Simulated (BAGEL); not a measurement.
**Si2H3Cl (SMILES [SiH3][Si]Cl) at 4 levels**

We compute a comparison of 4 runs (UHF/STO-3G, UHF/3-21G, UHF/def2-SVP, UHF/def2-SVPD) of Si2H3Cl. 

Program for the calculation: BAGEL 1.2.2.

5 further runs of the same task are left out: 4 that didn't finish, 1 set aside as unsound or not needed.

### 1 The structure to begin with

Si2H3Cl has 6 atoms, charge 0, and is taken as a triplet. As SMILES, `[SiH3][Si]Cl`. Geometry: relaxed at GFN2-xTB.

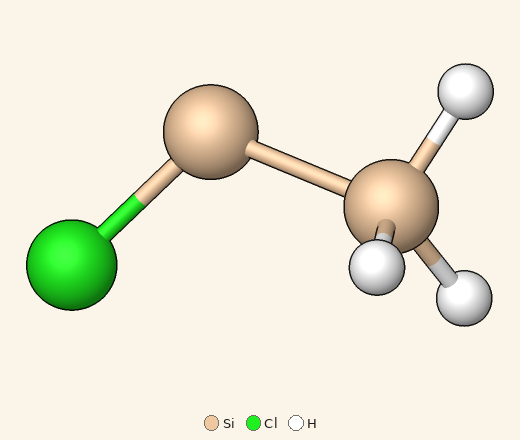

The structure, seen from a chosen angle (silicon light orange, chlorine green, hydrogen white).

### 2 The energy at UHF/STO-3G (density fitting with qzvpp-jkfit) (run 1)

input.json reads:

```json
{ "bagel": [

{
  "title": "molecule",
  "basis": "sto-3g",
  "df_basis": "qzvpp-jkfit",
  "angstrom": false,
  "geometry": [
    { "atom": "Si", "xyz": [    -0.97559001,     0.76072815,    -0.50028609 ] },
    { "atom": "Si", "xyz": [     2.20631194,    -0.32149911,     2.20285374 ] },
    { "atom": "Cl", "xyz": [     3.97689083,    -3.77019259,     1.52672863 ] },
    { "atom": "H", "xyz": [    -0.26849229,     1.06019305,    -3.17319031 ] },
    { "atom": "H", "xyz": [    -3.17417297,    -0.94166943,    -0.55625978 ] },
    { "atom": "H", "xyz": [    -1.76494751,     3.21242103,     0.50015381 ] }
  ]
},

{
  "title": "uhf",
  "nopen": 2
},

{
  "title": "print",
  "file": "orbitals.molden",
  "orbitals": true
}

]}
```

Started as:

```bash
$ BAGEL_NUM_THREADS=1 BAGEL input.json > input.out
```

What it wrote:

```text
* using 1 threads per process

  ===============================================================
  ===============================================================

  *** Geometry ***

  { "atom" : "Si", "xyz" : [     -0.975590,      0.760728,     -0.500286 ] },
  { "atom" : "Si", "xyz" : [      2.206312,     -0.321499,      2.202854 ] },
  { "atom" : "Cl", "xyz" : [      3.976891,     -3.770193,      1.526729 ] },
  { "atom" : "H", "xyz" : [     -0.268492,      1.060193,     -3.173190 ] },
  { "atom" : "H", "xyz" : [     -3.174173,     -0.941669,     -0.556260 ] },
  { "atom" : "H", "xyz" : [     -1.764948,      3.212421,      0.500154 ] },

  Number of auxiliary basis functions:      438

  Since a DF basis is specified, we compute 2- and 3-index integrals:
    o Being stored without compression. Storage requirement is 0.003 GB

  Number of basis functions:       30
  Number of electrons      :       48

    * METHOD: MOLECULE                             0.13

  *** Open-shell HF ***

  === Nuclear Repulsion ===
   168.9231163652

      * DIIS with orbital gradients will be used.

  === UHF iteration (sto-3g) ===
      0      -1027.45917716          0.01534318           0.04
      1      -1027.50430581          0.00428076           0.03
      2      -1027.51021957          0.00233781           0.03
      3      -1027.51293176          0.00082508           0.03
      4      -1027.51341232          0.00020168           0.03
      5      -1027.51348264          0.00005490           0.04
      6      -1027.51349417          0.00001332           0.04
      7      -1027.51349541          0.00000419           0.03
      8      -1027.51349556          0.00000172           0.03
      9      -1027.51349559          0.00000066           0.03
     10      -1027.51349560          0.00000022           0.04
     11      -1027.51349560          0.00000008           0.03
     12      -1027.51349560          0.00000003           0.04
     13      -1027.51349560          0.00000001           0.03
    * SCF iteration converged.

    * S^2 (UHF) is 2.0032

    * Permanent dipole moment:
           (    0.540398,    -1.196434,    -0.316432) a.u.

    * METHOD: UHF                                  0.56

    * METHOD: PRINT                                0.00

  ===============================================================
```

Wall time 0.82 s (1 thread of Arm Neoverse V1, shared host); peak memory 0.08 GiB.

### 3 A single-point energy at UHF/3-21G (density fitting with qzvpp-jkfit) (run 2)

calc.json reads:

```json
{ "bagel" : [

{
  "title" : "molecule",
  "basis" : "3-21g",
  "df_basis" : "qzvpp-jkfit",
  "angstrom" : true,
  "geometry" : [
    { "atom" : "Si", "xyz" : [   -0.516260,    0.402560,   -0.264740 ] },
    { "atom" : "Si", "xyz" : [    1.167530,   -0.170130,    1.165700 ] },
    { "atom" : "Cl", "xyz" : [    2.104480,   -1.995100,    0.807910 ] },
    { "atom" : "H", "xyz" : [   -0.142080,    0.561030,   -1.679180 ] },
    { "atom" : "H", "xyz" : [   -1.679700,   -0.498310,   -0.294360 ] },
    { "atom" : "H", "xyz" : [   -0.933970,    1.699940,    0.264670 ] }
  ]
},
{
  "title" : "uhf",
  "nopen" : 2
},
{
  "title" : "print",
  "file" : "orbitals.molden",
  "orbitals" : true
}

]}
```

Started as:

```bash
$ BAGEL_NUM_THREADS=1 BAGEL calc.json > calc.out
```

What it wrote:

```text
* using 1 threads per process

  ===============================================================
  ===============================================================

  *** Geometry ***

  { "atom" : "Si", "xyz" : [     -0.975590,      0.760728,     -0.500286 ] },
  { "atom" : "Si", "xyz" : [      2.206312,     -0.321499,      2.202854 ] },
  { "atom" : "Cl", "xyz" : [      3.976891,     -3.770193,      1.526729 ] },
  { "atom" : "H", "xyz" : [     -0.268492,      1.060193,     -3.173190 ] },
  { "atom" : "H", "xyz" : [     -3.174173,     -0.941669,     -0.556260 ] },
  { "atom" : "H", "xyz" : [     -1.764948,      3.212421,      0.500154 ] },

  Number of auxiliary basis functions:      438

  Since a DF basis is specified, we compute 2- and 3-index integrals:
    o Being stored without compression. Storage requirement is 0.007 GB

  Number of basis functions:       45
  Number of electrons      :       48

    * METHOD: MOLECULE                             0.13

  *** Open-shell HF ***

  === Nuclear Repulsion ===
   168.9231161192

      * DIIS with orbital gradients will be used.

  === UHF iteration (3-21g) ===
      0      -1033.73548577          0.01870433           0.05
      1      -1033.79026146          0.00800960           0.05
      2      -1033.79974343          0.00338312           0.05
      3      -1033.80202559          0.00169531           0.05
      4      -1033.80334682          0.00052258           0.05
      5      -1033.80354436          0.00012665           0.05
      6      -1033.80356757          0.00004471           0.05
      7      -1033.80357194          0.00001667           0.05
      8      -1033.80357263          0.00000390           0.06
      9      -1033.80357268          0.00000121           0.05
     10      -1033.80357269          0.00000071           0.06
     11      -1033.80357270          0.00000023           0.05
     12      -1033.80357270          0.00000009           0.05
     13      -1033.80357270          0.00000005           0.05
     14      -1033.80357270          0.00000003           0.05
     15      -1033.80357270          0.00000001           0.05
    * SCF iteration converged.

    * S^2 (UHF) is 2.0063

    * Permanent dipole moment:
           (    0.610762,    -0.994262,    -0.083404) a.u.

    * METHOD: UHF                                  0.95

    * METHOD: PRINT                                0.01

  ===============================================================
```

Run time: 1.2 s. Hardware: 1 thread of Arm Neoverse V1, shared host; peak memory 0.08 GiB.

Run 3 isn't shown in full; the table further down has it.

### 4 The energy at UHF/def2-SVPD (density fitting with qzvpp-jkfit) (run 4)

input.json reads:

```json
{ "bagel": [

{
  "title": "molecule",
  "basis": "def2-svpd.json",
  "df_basis": "qzvpp-jkfit",
  "angstrom": "true",
  "geometry": [
    { "atom": "Si", "xyz": [      -0.516260,       0.402560,      -0.264740 ] },
    { "atom": "Si", "xyz": [       1.167530,      -0.170130,       1.165700 ] },
    { "atom": "Cl", "xyz": [       2.104480,      -1.995100,       0.807910 ] },
    { "atom": "H", "xyz": [      -0.142080,       0.561030,      -1.679180 ] },
    { "atom": "H", "xyz": [      -1.679700,      -0.498310,      -0.294360 ] },
    { "atom": "H", "xyz": [      -0.933970,       1.699940,       0.264670 ] }
  ]
},

{
  "title": "uhf",
  "nopen": 2
},

{
  "title": "print",
  "file": "orbitals.molden",
  "orbitals": "true"
}

]}
```

The basis set def2-SVPD is read from a file made from the Basis Set Exchange's data (not shown).

Started as:

```bash
$ BAGEL_NUM_THREADS=1 BAGEL input.json > input.out
```

What it wrote:

```text
* using 1 threads per process

  ===============================================================
  ===============================================================

  *** Geometry ***

  { "atom" : "Si", "xyz" : [     -0.975590,      0.760728,     -0.500286 ] },
  { "atom" : "Si", "xyz" : [      2.206312,     -0.321499,      2.202854 ] },
  { "atom" : "Cl", "xyz" : [      3.976891,     -3.770193,      1.526729 ] },
  { "atom" : "H", "xyz" : [     -0.268492,      1.060193,     -3.173190 ] },
  { "atom" : "H", "xyz" : [     -3.174173,     -0.941669,     -0.556260 ] },
  { "atom" : "H", "xyz" : [     -1.764948,      3.212421,      0.500154 ] },

  Number of auxiliary basis functions:      438

  Since a DF basis is specified, we compute 2- and 3-index integrals:
    o Being stored without compression. Storage requirement is 0.034 GB

  Number of basis functions:       99
  Number of electrons      :       48

    * METHOD: MOLECULE                             0.19

  *** Open-shell HF ***

  === Nuclear Repulsion ===
   168.9231161192

      * DIIS with orbital gradients will be used.

  === UHF iteration (def2-svpd.json) ===
      0      -1038.65277361          0.01859559           0.14
      1      -1038.74373842          0.00856746           0.15
      2      -1038.76246540          0.00372117           0.15
      3      -1038.76683157          0.00145295           0.14
      4      -1038.76860598          0.00057585           0.14
      5      -1038.76902246          0.00020404           0.14
      6      -1038.76908746          0.00005695           0.14
      7      -1038.76909541          0.00002677           0.14
      8      -1038.76909797          0.00001077           0.14
      9      -1038.76909833          0.00000405           0.15
     10      -1038.76909837          0.00000107           0.14
     11      -1038.76909838          0.00000043           0.14
     12      -1038.76909838          0.00000017           0.14
     13      -1038.76909838          0.00000007           0.14
     14      -1038.76909838          0.00000004           0.14
     15      -1038.76909838          0.00000002           0.14
     16      -1038.76909838          0.00000001           0.14
     17      -1038.76909838          0.00000001           0.14
    * SCF iteration converged.

    * S^2 (UHF) is 2.0104

    * Permanent dipole moment:
           (    0.312399,    -0.499167,    -0.035404) a.u.

    * METHOD: UHF                                  2.72

    * METHOD: PRINT                                0.02

  ===============================================================
```

Run time: 3.3 s. Hardware: 1 thread of Arm Neoverse V1, shared host; peak memory 0.12 GiB.

### 5 Overview of the runs

```tsv
run	level	energy (Eh)	dipole moment (D)	⟨S²⟩	wall time
1	UHF/STO-3G (density fitting with qzvpp-jkfit)	-1027.513496	3.43	2.003	0.82 s
2	UHF/3-21G (density fitting with qzvpp-jkfit)	-1033.803573	2.97	2.006	1.2 s
3	UHF/def2-SVP (density fitting with qzvpp-jkfit)	-1038.754808	1.61	2.010	2 s
4	UHF/def2-SVPD (density fitting with qzvpp-jkfit)	-1038.769098	1.50	2.010	3.3 s
```

### 6 Results

| quantity | value |
| --- | --- |
| run 4: total energy | -1038.76910 Eh |
| run 4: dipole moment | 1.50 D |
| run 4: ⟨S²⟩ | 2.010 |

The dipole moment (its size) runs from 1.50 D (UHF/def2-SVPD) to 3.43 D (UHF/STO-3G). In run 1 the basis is minimal, so the values are rough. All runs together took 7.3 s, the longest 3.3 s.
